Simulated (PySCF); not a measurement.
**Run report: C10H10F4N2Zr, excited-state calculation**

C10H10F4N2Zr (trans-Zr(py)2F4), SMILES [F][Zr]([F])([F])([F])(<-[n]1ccccc1)<-[n]1ccccc1, computed with TDDFT CAM-B3LYP/def2-SVPD, vertical, gas phase, core orbitals frozen in the response (PySCF 2.14.0).

The geometry comes from this level: PBE0-D3(BJ)/def2-SVP. It belongs to a series of runs on one base structure; here: trans, py.

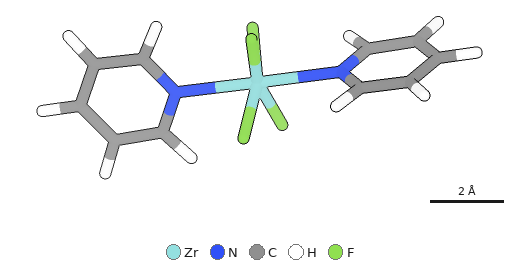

*The structure as given in the input (stick view, seen at a tilt). Sticks mark near contacts.*

## Key numbers

| quantity | value |
| --- | --- |
| outcome | converged |
| total energy | −942.384373 hartree |
| HOMO | −9.61 eV |
| LUMO | −0.77 eV |
| dipole moment | 0.56 D |
| mean polarisability | 162.17 a.u. |
| lowest singlet excitation | 5.51 eV |
| hardware | 2 CPU threads, shared host |
| wall time | 3.6 min (CPU time 7.9 min) |
| peak memory | 4.6 GiB |

Spin–orbit coupling is left out, which matters for the heavy atoms.

## The input
```
{"job": {"kind": "uv", "xc": "CAM-B3LYP", "basis": "def2-SVPD", "ip": false, "nstates": 10}, "charge": 0, "multiplicity": 1}
Zr     0.100882    -0.076655     0.001494
N      0.034652    -0.011806     2.349957
C      0.975335     0.631796     3.048225
C      0.960491     0.671687     4.437290
C     -0.072929     0.025603     5.111365
C     -1.053340    -0.636914     4.376549
C     -0.961868    -0.632672     2.989875
H      1.761441     1.122335     2.467377
H      1.746422     1.204231     4.974990
H     -0.114390     0.039185     6.203096
H     -1.881382    -1.152425     4.865372
H     -1.702746    -1.131570     2.358766
N      0.018692    -0.032326    -2.349086
C     -0.615474     0.970584    -2.965349
C     -0.686457     1.054218    -4.350799
C     -0.076517     0.058870    -5.110511
C      0.583651    -0.981623    -4.461012
C      0.609839    -0.989194    -3.071724
H     -1.068575     1.725398    -2.316422
H     -1.210728     1.888473    -4.819221
H     -0.113721     0.094322    -6.201907
H      1.076669    -1.779263    -5.018597
H      1.115993    -1.779853    -2.510253
F      2.013818     0.181085    -0.319844
F     -1.824297    -0.378640    -0.204500
F     -0.164430     1.853407     0.210475
F      0.396410    -1.983891     0.324794
```

The first line tells a small driver script what to run in PySCF; the rest is the geometry in Å.

Launch command:
```bash
OMP_NUM_THREADS=2 python <driver script> task.json out
```

## Log
```
coarse grid: 116168 points
cycle   1  E = -937.9891184223  dE =  1.834e-01  |g| = 3.267e+00  |ddm| = 2.042e+01
cycle   2  E = -798.6277187242  dE =  1.394e+02  |g| = 1.306e+01  |ddm| = 3.575e+02
cycle   3  E = -941.3438535577  dE = -1.427e+02  |g| = 2.101e+00  |ddm| = 3.560e+02
cycle   4  E = -942.2193229865  dE = -8.755e-01  |g| = 9.777e-01  |ddm| = 1.074e+01
cycle   5  E = -942.3752271547  dE = -1.559e-01  |g| = 1.637e-01  |ddm| = 1.407e+00
cycle   6  E = -942.3819956823  dE = -6.769e-03  |g| = 9.442e-02  |ddm| = 8.419e-01
cycle   7  E = -942.3834997426  dE = -1.504e-03  |g| = 5.292e-02  |ddm| = 2.812e-01
cycle   8  E = -942.3842504450  dE = -7.507e-04  |g| = 9.845e-03  |ddm| = 1.391e-01
cycle   9  E = -942.3842769556  dE = -2.651e-05  |g| = 3.842e-03  |ddm| = 5.504e-02
cycle  10  E = -942.3842799354  dE = -2.980e-06  |g| = 1.127e-03  |ddm| = 1.947e-02
final grid: 248608 points
cycle  11  E = -942.3843726938  dE = -3.401e-08  |g| = 1.517e-03  |ddm| = 1.599e-02
cycle  12  E = -942.3843721055  dE =  5.883e-07  |g| = 2.244e-03  |ddm| = 7.044e-03
cycle  13  E = -942.3843731964  dE = -1.091e-06  |g| = 1.080e-04  |ddm| = 4.186e-03
cycle  14  E = -942.3843731991  dE = -2.766e-09  |g| = 2.390e-05  |ddm| = 3.733e-04
cycle  15  E = -942.3843731994  dE = -2.219e-10  |g| = 1.164e-05  |ddm| = 1.280e-04
```

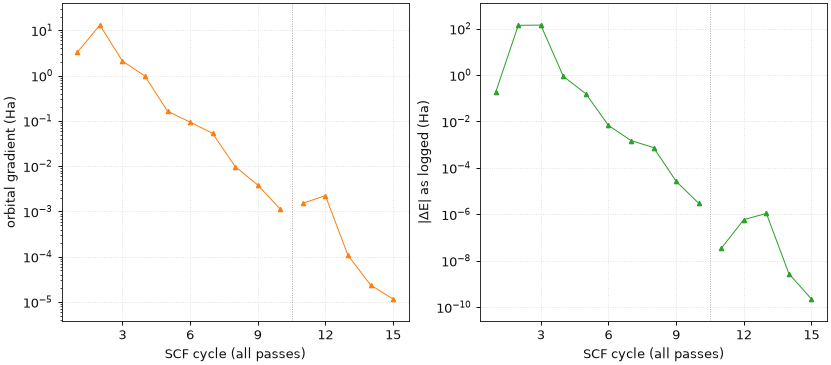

*Convergence of the self-consistent field: orbital gradient and size of the energy change against the SCF cycle. The dotted line marks the change from a coarse to the final integration grid.*

The first 10 cycles use a coarse grid, the final grid takes over at cycle 11, and the field converges after 15 cycles in all.

```
converged SCF energy = -942.3843731994

Static polarisability (au): isotropic 162.172, principal 136.054 137.114 213.347

Singlet excitations
state   eV       nm        f      main configurations
  1   5.5071    225.1   0.05547   H->L+1 0.39, H-1->L+1 0.28, H->L 0.14
  2   5.5075    225.1   0.05625   H-1->L 0.49, H->L 0.18, H->L+1 0.11
  3   6.0667    204.4   0.00441   H-4->L 0.58, H-6->L+1 0.14, H-6->L 0.09
  4   6.0675    204.3   0.00434   H-4->L+1 0.57, H-6->L 0.14, H-6->L+1 0.09
  5   6.4352    192.7   0.00232   H->L+2 0.26, H-1->L+3 0.25, H-3->L 0.18
  6   6.4369    192.6   0.00002   H-1->L+2 0.27, H->L+3 0.27, H-3->L 0.19
  7   6.7523    183.6   0.00004   H-4->L+2 0.57, H-6->L+3 0.22, H-12->L+3 0.09
  8   6.7576    183.5   0.00018   H-4->L+3 0.56, H-6->L+2 0.22, H-12->L+2 0.09
  9   7.2790    170.3   1.69989   H-3->L 0.22, H->L+2 0.21, H-2->L+1 0.20
 10   7.4312    166.8   0.00414   H-3->L 0.23, H-1->L+2 0.21, H->L+3 0.21

Triplet excitations (Tamm-Dancoff, eV): 4.2991 4.2996 4.3754 4.3763
```

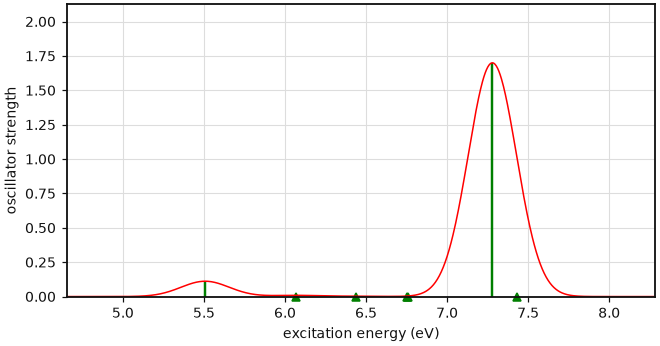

*Computed excitations as sticks (degenerate states added up, dark ones marked on the axis), with a Gaussian envelope of 0.35 eV full width at half maximum, scaled to the tallest.*

Of the 10 states the lowest lies at 5.51 eV (f = 0.055); the strongest line is at 7.28 eV, or 170 nm (f = 1.700).

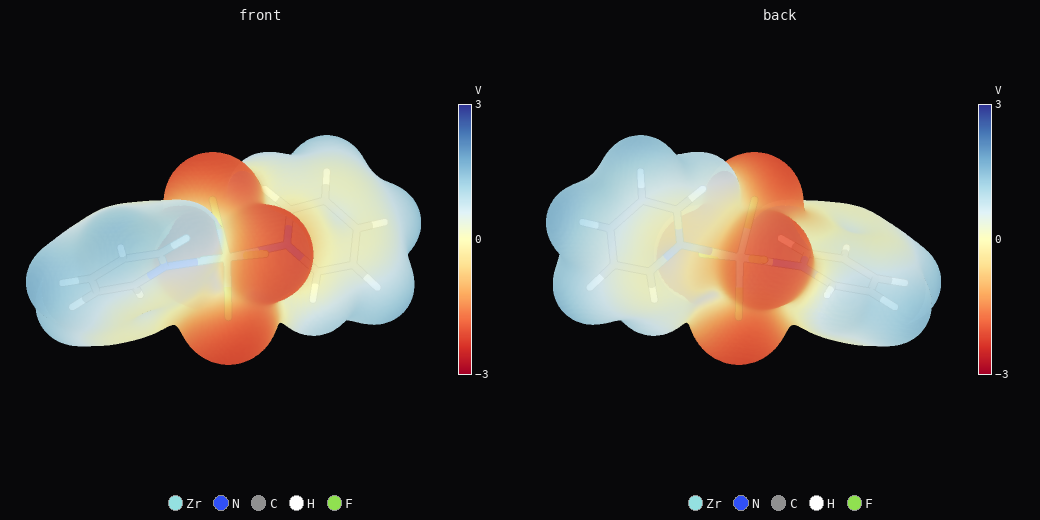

*The electrostatic potential painted on the density surface at 0.002 e/bohr³, seen at a tilt and from behind; the colour scale runs from red (negative) to blue (positive).*

A positive charge is drawn to the negative regions and a negative charge to the positive ones. Its dipole moment is 0.56 D.

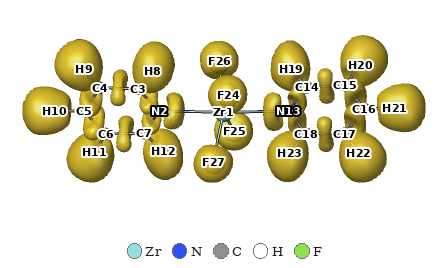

*Isosurface of the electron localisation function at 0.8 (yellow), seen face on. Only the valence region is drawn (cores and ρ < 0.01 e/Å³ removed).*

Along the contacts the grid gives the following. C–N (1.34 Å): the ELF peaks at about 0.90 between the atoms, as expected for localised, shared-pair bonding.

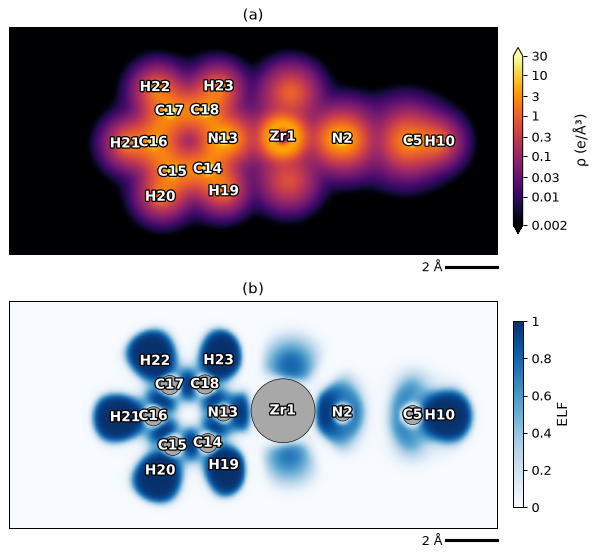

*(a) total electron density; (b) electron localisation function on the plane of atoms C14, C15 and C16. Grey discs, where drawn, cover atomic cores.*

The section cuts through Zr, N, C and H sites. C–N (1.34 Å): ρ at the midpoint is about 2.5 e/Å³; the ELF peaks at about 0.90 between the atoms (a shared electron pair).

Hardware: 2 threads of AMD EPYC 9R45. The machine was shared with other jobs.
